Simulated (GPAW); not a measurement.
**Near-edge structure at the N K edge of wurtzite (AlN)₁₋ₓ(InN)ₓ at x = 0.125**

Aim: the N K edge in wurtzite (AlN)₁₋ₓ(InN)ₓ at x = 0.125, one member of a composition series.

Main program and level: GPAW 26.7.0; X-ray absorption from dipole matrix elements to empty bands, plane-wave PAW PBE.

### 1. Set-up

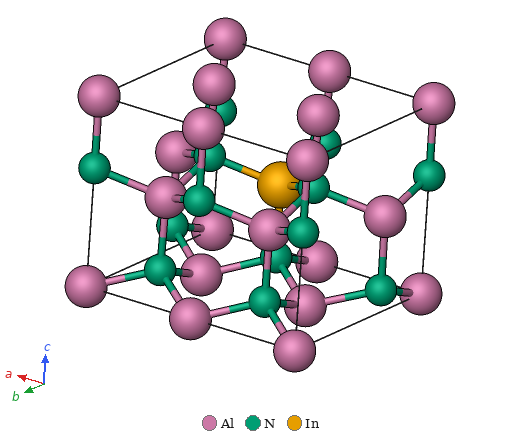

The cell as given, from a free direction (aluminium pink, nitrogen teal, indium orange). Some periodic images of atoms are drawn too.

The cell holds 16 atoms: 7 Al, 8 N and 1 In. Its edges and angles: a = 6.332 Å, b = 5.484 Å, c = 5.072 Å, α = 90.0°, β = 90.0°, γ = 90.0°. 16-atom wurtzite cell, 1 of 8 Al sites taken by In at random, lattice constants typed for the ends and interpolated (Vegard).

As a file:

```cif
data_structure
_symmetry_space_group_name_H-M 'P 1'
_symmetry_Int_Tables_number 1
_cell_length_a 6.3323
_cell_length_b 5.4839
_cell_length_c 5.0721
_cell_angle_alpha 90.000
_cell_angle_beta 90.000
_cell_angle_gamma 90.000
_cell_volume 176.13
loop_
_atom_site_label
_atom_site_type_symbol
_atom_site_fract_x
_atom_site_fract_y
_atom_site_fract_z
_atom_site_occupancy
Al1 Al 0.00043 0.00136 0.99919 1
N2 N 0.99937 0.33163 0.11869 1
Al3 Al 0.00123 0.33479 0.50513 1
N4 N 0.99935 0.00087 0.62155 1
Al5 Al 0.25312 0.49977 0.00071 1
N6 N 0.25280 0.83454 0.12269 1
Al7 Al 0.25328 0.83337 0.49853 1
N8 N 0.25136 0.49969 0.62142 1
Al9 Al 0.49972 0.00158 0.99907 1
N10 N 0.50076 0.33440 0.12262 1
In11 In 0.50241 0.33414 0.50129 1
N12 N 0.49584 0.00371 0.62131 1
Al13 Al 0.75028 0.50244 0.99557 1
N14 N 0.75249 0.83744 0.12070 1
Al15 Al 0.75133 0.83129 0.50006 1
N16 N 0.74903 0.50046 0.62043 1
```

### 2. Relaxation

Bond lengths around the absorber set the edge shape, so the atoms are relaxed before any spectrum.

relax.py reads:

```python
import numpy as np
from ase import Atoms
from ase.parallel import parprint, paropen
from gpaw import GPAW, PW, FermiDirac, Mixer, MixerDif, setup_paths
from ase.optimize import BFGS

atoms = Atoms('AlNAlNAlNAlNAlNInNAlNAlN',
    cell=[[6.33225, 0, 0],
     [0, 5.483889, 0],
     [0, 0, 5.072125]],
    scaled_positions=[[0.000434, 0.001356, 0.999187],
     [0.999368, 0.331631, 0.118687],
     [0.001231, 0.33479, 0.505134],
     [0.999354, 0.000872, 0.621551],
     [0.253125, 0.499768, 0.000707],
     [0.252797, 0.834541, 0.12269],
     [0.253281, 0.833369, 0.498528],
     [0.251361, 0.499689, 0.621418],
     [0.499722, 0.001584, 0.999067],
     [0.50076, 0.334399, 0.122619],
     [0.502414, 0.334144, 0.501289],
     [0.495837, 0.003707, 0.621309],
     [0.750275, 0.502441, 0.995568],
     [0.752494, 0.837445, 0.1207],
     [0.751334, 0.831291, 0.500059],
     [0.749029, 0.500457, 0.620429]],
    pbc=True)
atoms.calc = GPAW(legacy_gpaw=True, mode=PW(500, force_complex_dtype=True), xc='PBE', setups={},
    kpts={'size': (3, 3, 3), 'gamma': True}, occupations=FermiDirac(0.08),
    charge=0, mixer=Mixer(0.1, 5, 50), maxiter=150,
    convergence={'density': 0.0001, 'eigenstates': 1e-6}, txt='relax.txt')
steps = []
opt = BFGS(atoms, logfile='-')
opt.attach(lambda: steps.append([atoms.get_potential_energy(), float(np.linalg.norm(atoms.get_forces(), axis=1).max())]))
done = opt.run(fmax=0.05, steps=30)
out = dict(done=bool(done), steps=steps, frac=atoms.get_scaled_positions().tolist())
import json
with paropen('out.json', 'w') as f:
    json.dump(out, f)
```

Run with:

```
$ OMP_NUM_THREADS=1 mpirun -n 4 gpaw python relax.py
```

Numbers of over 12 decimals in the logs are rounded to 6 here.

The log of the run:

```text
Input parameters:
  convergence: {density: 0.0001,
                eigenstates: 1e-06}
  kpts: {gamma: True,
         size: (3, 3, 3)}
  maxiter: 150
  mixer: {backend: pulay,
          beta: 0.1,
          method: separate,
          nmaxold: 5,
          weight: 50}
  mode: {ecut: 500.0,
         force_complex_dtype: True,
         name: pw}
  occupations: {fixmagmom: False,
                name: fermi-dirac,
[...]
Forces in eV/Ang:
[...]
14 Al    0.00962   -0.00250   -0.01420
 15 N    -0.01698   -0.00023   -0.00074
Step     Time          Energy          fmax
BFGS:    0 02:06:10     -107.737384        5.724989
BFGS:    1 02:06:26     -109.046018        2.919522
BFGS:    2 02:06:38     -109.667387        0.963811
BFGS:    3 02:06:51     -109.766732        0.383183
[...]
BFGS:   10 02:07:52     -109.808052        0.075748
BFGS:   11 02:07:58     -109.808429        0.038744
[key lines of the parts left out:]
Converged after 4 iterations.
Dipole moment: (-0.889400, 9.146977, -8.520775) |e|*Ang
Free energy:   -109.808429
Fermi level: 7.93033
```

Elapsed: 2.2 min, on 4 MPI ranks of Arm Neoverse V2, shared host; peak memory 0.29 GiB; 8.7 min of CPU time.

In 11 steps the energy fell by 2071 meV (energies extrapolated to zero smearing) and the largest force to 0.039 eV/Å. Atom 10 (N; the text counts from 1, the script from 0) is among those that moved most, by 0.24 Å.

### 3. Ground state of the crystal

The ground state comes first: it tells whether the system has a gap, which decides how the excited electron is treated.

scf.py reads:

```python
import numpy as np
from ase import Atoms
from ase.parallel import parprint, paropen
from gpaw import GPAW, PW, FermiDirac, Mixer, MixerDif, setup_paths
from gpaw.test import gen
setup_paths.insert(0, '.')
gen('N', name='nch1s', xcname='PBE', corehole=(1, 0, 0), write_xml=True)
from gpaw.mpi import world
world.barrier()

atoms = Atoms('AlNAlNAlNAlNAlNInNAlNAlN',
    cell=[[6.33225, 0, 0],
     [0, 5.483889, 0],
     [0, 0, 5.072125]],
    scaled_positions=[[0.0007907, 0.0034064, 0.0026789],
     [0.0008834, 0.3330582, 0.1248313],
     [0.0007892, 0.3350632, 0.5007887],
     [0.0006643, 0.0087448, 0.6238095],
     [0.2445299, 0.5046532, 0.9997238],
     [0.248423, 0.8353209, 0.1243089],
     [0.2432533, 0.8343263, 0.50204],
     [0.2266422, 0.5155417, 0.6289263],
     [0.5007531, 0.9909892, 0.9998758],
     [0.5009705, 0.3335161, 0.0761148],
     [0.5008653, 0.3331374, 0.5028111],
     [0.5006954, 0.962597, 0.6272664],
     [0.7573294, 0.5047296, 0.9996716],
     [0.7531289, 0.8353355, 0.124255],
     [0.7580118, 0.8344584, 0.5019896],
     [0.7750177, 0.5156395, 0.628869]],
    pbc=True)
atoms.calc = calc = GPAW(legacy_gpaw=True, mode=PW(500, force_complex_dtype=True), xc='PBE', setups={1: 'nch1s'},
    kpts={'size': (4, 5, 5), 'gamma': True}, occupations=FermiDirac(0.05),
    charge=0, mixer=Mixer(0.1, 5, 50), maxiter=150,
    convergence={'density': 0.0001, 'eigenstates': 1e-6}, txt='scf.txt')
energy = atoms.get_potential_energy() + calc.get_reference_energy()
ef = calc.get_fermi_level()
out = dict(energy=energy, fermi=ef, forces=atoms.get_forces().tolist())
parprint(f'all-electron energy {energy:.4f} eV, Fermi level {ef:.4f} eV')
ev = np.array([[calc.get_eigenvalues(k, s) for k in range(len(calc.get_ibz_k_points()))] for s in range(calc.get_number_of_spins())])
out['homo'], out['lumo'], out['counts'] = ev[ev < ef].max(), ev[ev > ef].min(), sorted(set((ev < ef).sum((0, 2)).tolist()))
out['filled'] = (ev[:, 0] < ef).sum(1).tolist()
import json
with paropen('out.json', 'w') as f:
    json.dump(out, f)
```

Run with:

```
$ OMP_NUM_THREADS=1 mpirun -n 4 gpaw python scf.py
```

The log of the run:

```text
Input parameters:
  convergence: {density: 0.0001,
                eigenstates: 1e-06}
  kpts: {gamma: True,
         size: (4, 5, 5)}
  maxiter: 150
  mixer: {backend: pulay,
          beta: 0.1,
          method: separate,
          nmaxold: 5,
          weight: 50}
  mode: {ecut: 500.0,
         force_complex_dtype: True,
         name: pw}
  occupations: {fixmagmom: False,
                name: fermi-dirac,
                width: 0.05}
  setups: {1: nch1s}
  xc: PBE

Initialize ...

[... PAW data sets ...]

Reference energy: -218053.154641  # eV

Spin-paired calculation

[... convergence settings ...]
Symmetries present (total): 1
  [... symmetry matrices ...]

100 k-points: 4 x 5 x 5 Monkhorst-Pack grid + [1/8,0.000000,0.000000]
51 k-points in the irreducible part of the Brillouin zone
       k-points in crystal coordinates                weights
   0:     0.00000000    0.00000000    0.00000000          1/100
   1:     0.00000000    0.00000000    0.20000000          2/100
   2:     0.00000000    0.00000000    0.40000000          2/100
   3:     0.00000000    0.20000000   -0.40000000          2/100
   4:     0.00000000    0.20000000   -0.20000000          2/100
   5:     0.00000000    0.20000000    0.00000000          2/100
   6:     0.00000000    0.20000000    0.20000000          2/100
   7:     0.00000000    0.20000000    0.40000000          2/100
   8:     0.00000000    0.40000000   -0.40000000          2/100
   9:     0.00000000    0.40000000   -0.20000000          2/100
          ...
  50:     0.50000000    0.40000000    0.40000000          2/100

Wave functions: Plane wave expansion
  Cutoff energy: 500.000 eV
  Number of coefficients (min, max): 4439, 4489
  Pulay-stress correction: 0.000000 eV/Ang^3 (de/decut=0.000000)
  Using FFTW library
  Wavefunction extrapolation:
    Improved wavefunction reuse through dual PAW basis

Occupation numbers: Fermi-Dirac:
  width: 0.0500  # eV

Eigensolver
   Davidson(niter=2)

Densities:
  Coarse grid: 35*30*27 grid
  Fine grid: 70*60*54 grid
  Total Charge: 0.000000

Density mixing:
  Method: separate
  Backend: pulay
  Linear mixing parameter: 0.1
  old densities: 5
  Width of damping distribution: 1.1
  Damping of long wavelength oscillations: 50

[... Hamiltonian set-up ...]
Number of atoms: 16
Number of atomic orbitals: 69
Number of bands in calculation: 49
Number of valence electrons: 74
Bands to converge: occupied

... initialized

Initializing position-dependent things.

Density initialized from atomic densities
Creating initial wave functions:
  49 bands from LCAO basis set

    .-------Al------.
   /| Al       Al   |
  / |       N       |
 *  |  Al       Al  |
 |  | N        N    |
 NAl|     In        |
 |  .--N--------N---.
 |N/               /
 |/       N       /
 Al--------------*

Atomic positions and initial magnetic moments

Positions:
   0 Al     0.005007    0.018680    0.013588    ( 0.0000,  0.0000,  0.0000)
   1 N      0.005594    1.826454    0.633160    ( 0.0000,  0.0000,  0.0000)
   2 Al     0.004997    1.837449    2.540063    ( 0.0000,  0.0000,  0.0000)
   3 N      0.004207    0.047956    3.164040    ( 0.0000,  0.0000,  0.0000)
   4 Al     1.548424    2.767462    5.070724    ( 0.0000,  0.0000,  0.0000)
   5 N      1.573077    4.580807    0.630510    ( 0.0000,  0.0000,  0.0000)
   6 Al     1.540341    4.575353    2.546410    ( 0.0000,  0.0000,  0.0000)
[...]
13 N      4.769000    4.580887    0.630237    ( 0.0000,  0.0000,  0.0000)
  14 Al     4.799920    4.576077    2.546154    ( 0.0000,  0.0000,  0.0000)
  15 N      4.907606    2.827710    3.189702    ( 0.0000,  0.0000,  0.0000)

Unit cell:
           periodic     x           y           z      points  spacing
  1. axis:    yes    6.332250    0.000000    0.000000    35     0.1809
  2. axis:    yes    0.000000    5.483889    0.000000    30     0.1828
  3. axis:    yes    0.000000    0.000000    5.072125    27     0.1879

  Lengths:   6.332250   5.483889   5.072125
  Angles:   90.000000  90.000000  90.000000

Effective grid spacing dv^(1/3) = 0.1838

iter:   1  -124.965439
iter:   2  -117.541585   -1.10  -0.62
iter:   3  -109.733495   -0.47  -0.73
iter:   4  -109.932666   -1.30  -1.13
iter:   5  -109.828082   -2.33  -1.46
iter:   6  -109.823130   -3.21  -2.15
iter:   7  -109.823063c  -3.90  -2.40
iter:   8  -109.823862c  -3.86  -2.67
iter:   9  -109.822578c  -4.24  -2.78
iter:  10  -109.822497c  -5.08  -3.09
iter:  11  -109.822454c  -6.08c -3.26
iter:  12  -109.822421c  -6.09c -3.34
iter:  13  -109.822434c  -6.10c -3.39
iter:  14  -109.822444c  -6.57c -3.53
iter:  15  -109.822454c  -6.45c -3.59
iter:  16  -109.822452c  -7.29c -3.91
iter:  17  -109.822451c  -7.13c -4.10c

Converged after 17 iterations.

Dipole moment: (-0.889080, 9.148537, -8.522730) |e|*Ang

Energy contributions relative to reference atoms: (reference = -218053.154641)

Kinetic:       +121.559236
Potential:      -98.672695
External:        +0.000000
XC:            -132.234242
Entropy (-ST):   -0.000000
Local:           -0.474750
SIC:             +0.000000
--------------------------
Free energy:   -109.822451
Extrapolated:  -109.822451

Showing only first 2 kpts
 Kpt  Band  Eigenvalues  Occupancy
  0    35      6.22245    2.00000
  0    36      6.33302    2.00000
  0    37      9.43657    0.00000
  0    38     11.75447    0.00000

  1    35      6.07729    2.00000
  1    36      6.27651    2.00000
  1    37     10.04428    0.00000
  1    38     11.30843    0.00000

Fermi level: 7.51084

Gap: 3.104 eV
Transition (v -> c):
  (s=0, k=0, n=36, [0.00, 0.00, 0.00]) -> (s=0, k=0, n=37, [0.00, 0.00, 0.00])
No difference between direct/indirect transitions

Forces in eV/Ang:
  0 Al   -0.00231   -0.00668    0.01304
  1 N    -0.00026    0.00846    0.01101
  2 Al    0.00321   -0.00069    0.00676
  3 N     0.00208    0.00766   -0.02196
  4 Al   -0.00015    0.01122    0.00021
  5 N     0.02011   -0.00180    0.01360
  6 Al    0.00903    0.00961   -0.01421
[...]
13 N    -0.01949    0.00076    0.01651
 14 Al    0.00680   -0.00162   -0.01444
 15 N    -0.01152   -0.00633   -0.00274
Scalar-relativistic atomic PBE calculation for N (Nitrogen, Z=7)
Core hole in 1s state (1s occupation: 2.0)
300 radial gridpoints.
|------------------------------------------------|
|------------------------------------------------|
[... the atom generator's iteration count ...]

Energy contributions:
-------------------------
Kinetic:      +54.339986
XC:            -6.566540
Potential:   -102.225710
-------------------------
Total:        -54.452265

state      eigenvalue         ekin         rmax
-----------------------------------------------
1s^2.0 :   -14.137683    22.057244        0.148
2s^2.0 :    -0.682897     2.376541        1.013
2p^3.0 :    -0.260504     1.824138        0.974
-----------------------------------------------
(units: Bohr and Hartree)

Generating PAW setup
Kinetic energy of the core from tauc = 44.141722
Cutoffs:
rc(s)=1.140
rc(p)=1.000
rc(d)=1.090
rc(vbar)=1.120
rc(comp)=1.090
rc(nct)=1.140

Kinetic energy of the core states: 44.114489
Charge: 0.0
Core electrons: 2.0
Valence electrons: 5.0
Pseudo-core charge: 0.012446
Shape function alpha=8.417
Pseudo-electron charge 5.019651
state    eigenvalue         norm
--------------------------------
2s(2) :    -0.682897     1.073459
*s    :     0.317103
2p(3) :    -0.260504     0.953429
*p    :     0.739496
*d    :     0.000000
--------------------------------

Diagonalizing with gridspacing h=0.050

state   all-electron     PAW
-------------------------------
2s:      -0.682897    -0.683965
2p:      -0.260504    -0.262602
*d:                    0.047814
*f:                    0.075943
-------------------------------
all-electron energy -218162.9771 eV, Fermi level 7.5108 eV
```

It took 72 s on 4 MPI ranks; peak memory 0.35 GiB; 4.8 min of CPU time.

The mesh shows a gap of 3.10 eV. The excited electron is kept all the same, so that all members of the series, with or without a gap, are treated alike.

### 4. Reference energy of the cell

The photon energy needs a difference of total energies, so the cell and mesh of the coming hole run are first run without a hole.

Changes to scf.py since step 3:

```diff
@@ -32,3 +32,3 @@
 atoms.calc = calc = GPAW(legacy_gpaw=True, mode=PW(500, force_complex_dtype=True), xc='PBE', setups={1: 'nch1s'},
-    kpts={'size': (4, 5, 5), 'gamma': True}, occupations=FermiDirac(0.05),
+    kpts={'size': (3, 3, 3), 'gamma': True}, occupations=FermiDirac(0.02),
     charge=0, mixer=Mixer(0.1, 5, 50), maxiter=150,
```

The log of the run:

```text
Input parameters:
  convergence: {density: 0.0001,
                eigenstates: 1e-06}
  kpts: {gamma: True,
         size: (3, 3, 3)}
  maxiter: 150
  mixer: {backend: pulay,
          beta: 0.1,
          method: separate,
          nmaxold: 5,
          weight: 50}
  mode: {ecut: 500.0,
         force_complex_dtype: True,
         name: pw}
  occupations: {fixmagmom: False,
                name: fermi-dirac,
[...]
2s(2) :    -0.682897     1.073459
*s    :     0.317103
2p(3) :    -0.260504     0.953429
*p    :     0.739496
*d    :     0.000000
--------------------------------

Diagonalizing with gridspacing h=0.050

state   all-electron     PAW
-------------------------------
2s:      -0.682897    -0.683965
2p:      -0.260504    -0.262602
*d:                    0.047814
*f:                    0.075943
-------------------------------
all-electron energy -218162.9630 eV, Fermi level 7.0445 eV
[key lines of the parts left out:]
Converged after 16 iterations.
Dipole moment: (-0.889089, 9.147364, -8.521244) |e|*Ang
Free energy:   -109.808336
Fermi level: 7.04449
```

Wall time 24 s (4 MPI ranks); peak memory 0.28 GiB; 97 s of CPU time.

Reference energy: -218162.963 eV with the cores included.

(Part 1 of 3 ends here.)

[Banner, clock and machine lines of the logs are left out without a mark of their own.]

[Logs are printed without paths, hosts, clocks, repeated set-up lines and the standing remarks that a program may print on its own settings, such as how far it seeks lower states.]

[Hosts, paths, dates, database ids (printed as entryN), source tags and the programs' standing remarks are cut or masked in the printed files.]

[Lists of maxima count a maximum above −3 eV only where it reaches 4 % of the highest in the window and stands out from its surroundings by 2 % of it (1.5 % where it reaches 55 %); shoulders and weaker maxima are passed over, and of the rest the first, up to two pre-edge ones and the few strongest are named.]
